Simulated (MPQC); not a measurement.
# CHCl2F (dichlorofluoromethane) at MP2/def2-SVPD

What is the energy change on altering one bond length of CHCl2F (dichlorofluoromethane) at MP2/def2-SVPD? 

The results are computed with MPQC 2.3.1.

11 further runs of the same task are left out: 4 that didn't finish, 7 set aside as unsound or not needed.

## (1) The molecule

The species is CHCl2F (5 atoms), meant as a singlet with charge 0. SMILES: `FC(Cl)Cl`. The coordinates come from a PBE0-D4/def2-TZVP relaxation.

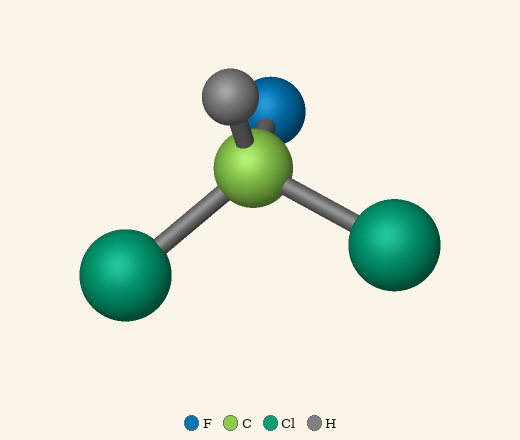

The structure, seen from a chosen angle (fluorine blue, carbon green, chlorine teal, hydrogen grey).

## (2) A single-point energy at MP2/def2-SVPD

Contents of mol.in:

```
% CHCl2F
molecule<Molecule>: (
    symmetry = c1
    unit = bohr
    { atoms geometry } = {
        F  [ -1.11607225     0.25038871     2.32511902 ]
        C  [ 0.01209425     0.18783878     0.05801459 ]
        Cl [ 2.75881117    -1.67580913     0.23980625 ]
        Cl [ -2.11724915    -0.99248416    -2.20549936 ]
        H  [ 0.55671332     2.09079298    -0.49605311 ]
    }
)
basis<GaussianBasisSet>: (
    name = "def2-SVPD"
    molecule = $:molecule
    basisdir = "."
    puream = yes
)
mpqc: (
    checkpoint = no
    savestate = no
    restart = no
    do_energy = yes
    do_gradient = no
    optimize = no
    mole<MBPT2>: (
        molecule = $:molecule
        basis = $:basis
        memory = 1000000000
        method = mp
        nfzc = 12
        reference<CLHF>: (
            molecule = $:molecule
            basis = $:basis
            total_charge = 0
            memory = 1000000000
            print_evals = yes
            maxiter = 120
            value_accuracy = 1e-08
            guess_wavefunction<CLHF>: (
                molecule = $:molecule
                total_charge = 0
                memory = 1000000000
                value_accuracy = 1e-3
                basis<GaussianBasisSet>: (
                    name = "STO-2G"
                    molecule = $:molecule
                )
            )
        )
    )
)
```

The basis set def2-SVPD is read from a file made from the Basis Set Exchange's data (not shown).

Started as:

```
$ mpqc -o mol.out mol.in
```

What it wrote:

```text
MPQC: Massively Parallel Quantum Chemistry
[...]
      CLSCF::init: total charge = 0
[...]
      nbasis = 29
[...]
      iter     1 energy = -1015.5587349952 delta = 4.88192e-01
[...]
  LUMO is    26   A =   0.091767
  total scf energy = -1056.4874464360
[...]
  MP2 correlation energy [au]:         -0.629301769980
  MP2 energy [au]:                   -1057.116748205996
Value of the MolecularEnergy: -1057.1167482060
[...]
        symmetry = c1
[...]
```

It took 48 s on 1 thread of Intel Xeon Platinum 8488C (Sapphire Rapids), shared host; peak memory 0.5 GiB.

## (3) The distorted shape, same level

mol.in, as its differences from that of step 2:

```diff
@@ -1,11 +1,11 @@
-% CHCl2F
+% emacs should use -*- KeyVal -*- mode
 molecule<Molecule>: (
     symmetry = c1
-    unit = bohr
+    unit = angstrom
     { atoms geometry } = {
-        F  [ -1.11607225     0.25038871     2.32511902 ]
-        C  [ 0.01209425     0.18783878     0.05801459 ]
-        Cl [ 2.75881117    -1.67580913     0.23980625 ]
-        Cl [ -2.11724915    -0.99248416    -2.20549936 ]
-        H  [ 0.55671332     2.09079298    -0.49605311 ]
+        F  [ -0.889116 0.149051 1.830283 ]
+        C  [ 0.006400 0.099400 0.030700 ]
+        Cl [ 1.459900 -0.886800 0.126900 ]
+        Cl [ -1.120400 -0.525200 -1.167100 ]
+        H  [ 0.294600 1.106400 -0.262500 ]
     }
@@ -45,3 +45,3 @@
                 basis<GaussianBasisSet>: (
-                    name = "STO-2G"
+                    name = "MINI (Huzinaga)"
                     molecule = $:molecule
```

The basis set def2-SVPD is read from a file made from the Basis Set Exchange's data (not shown).

Started as:

```
$ mpqc -o mol.out mol.in
```

What it wrote:

```text
MPQC: Massively Parallel Quantum Chemistry
[...]
      CLSCF::init: total charge = 0
[...]
      nbasis = 29
[...]
      iter     1 energy = -1050.6841295234 delta = 4.83526e-01
[...]
  LUMO is    26   A =   0.002419
  total scf energy = -1056.3585804935
[...]
  MP2 correlation energy [au]:         -0.663769153469
  MP2 energy [au]:                   -1057.022349646979
Value of the MolecularEnergy: -1057.0223496470
[...]
        symmetry = c1
[...]
```

It took 54 s on 1 thread of Intel Xeon Platinum 8488C (Sapphire Rapids), shared host; peak memory 0.5 GiB.

## (4) Outcome

Level: MP2/def2-SVPD, 12 core orbitals frozen.

```
                                                         quantity           value
                                        first shape: total energy  -1057.11675 Eh
                 first shape: HOMO energy (Hartree–Fock orbitals)       -12.65 eV
                 first shape: LUMO energy (Hartree–Fock orbitals)         2.50 eV
               first shape: HOMO–LUMO gap (Hartree–Fock orbitals)        15.14 eV
        first shape: correlation energy (12 core orbitals frozen)      -629.3 mEh
                                    distorted shape: total energy  -1057.02235 Eh
             distorted shape: HOMO energy (Hartree–Fock orbitals)       -13.35 eV
             distorted shape: LUMO energy (Hartree–Fock orbitals)         0.07 eV
           distorted shape: HOMO–LUMO gap (Hartree–Fock orbitals)        13.41 eV
    distorted shape: correlation energy (12 core orbitals frozen)      -663.8 mEh
energy change with the F1–C2 bond stretched from 1.340 to 2.011 Å        2.569 eV
```

What this shows: With the F1–C2 bond stretched from 1.340 to 2.011 Å the energy rises by 2.57 eV (248 kJ/mol). The first shape isn't relaxed at this level, so the change isn't measured from a minimum.
